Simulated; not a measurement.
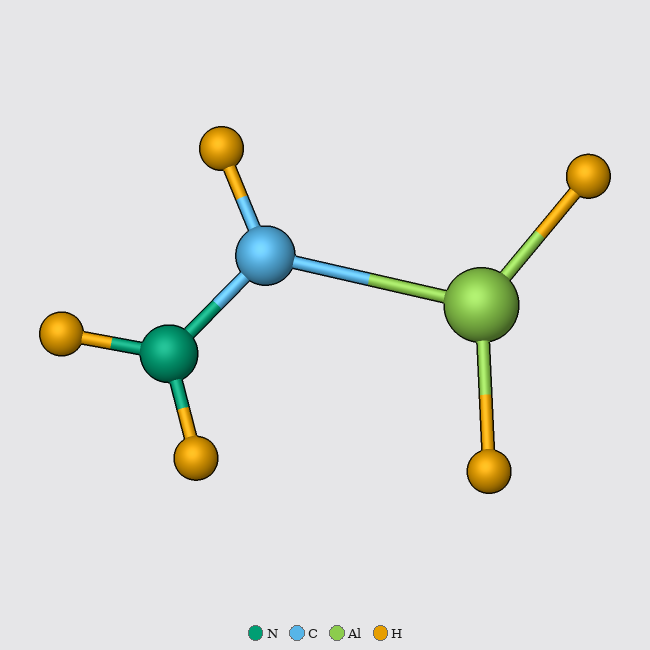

The species has charge +1 and is a spin singlet. The computed structure is the end point of a PBE0-D4/def2-TZVP optimisation. No frequency run is at hand to confirm it as a minimum. Method: RKS r2SCAN-D4/def2-TZVPP.

Computed properties:

The species is CH5AlN(+).
- dispersion correction: −2.0 kJ/mol

The r2SCAN-D4/def2-TZVPP run behind this (8 atoms in its input) took 2.5 s on 2 threads of Arm Neoverse V2. The host was shared, and the program was a development build.
